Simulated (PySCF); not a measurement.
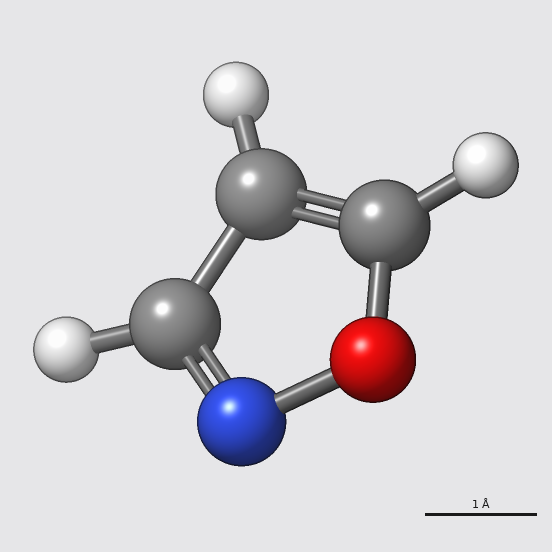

Ball-and-stick drawing of a structure. Double and triple bonds are drawn as two and three sticks. Colours: carbon grey, nitrogen blue, oxygen red, hydrogen white.

The computed structure is the end point of a PBE0-D3(BJ)/def2-SVP optimisation. No frequency run is at hand to confirm it as a minimum.

### Give the formula.

C3H3NO, 8 atoms: 3 carbon, 3 hydrogen, 1 nitrogen and 1 oxygen.

### Give the symmetry (Schoenflies symbol).

Cs.

### How many bonds of each kind are drawn?

3 C–H, 2 C–C, 1 C–N, 1 N–O, 1 C–O.

Run time: the PBE0-D3(BJ)/def2-SVP geometry optimisation behind this (8 atoms in its input) took 12 s on one thread of Arm Neoverse V2, with a peak memory of 0.36 GiB. The host was shared with other jobs.
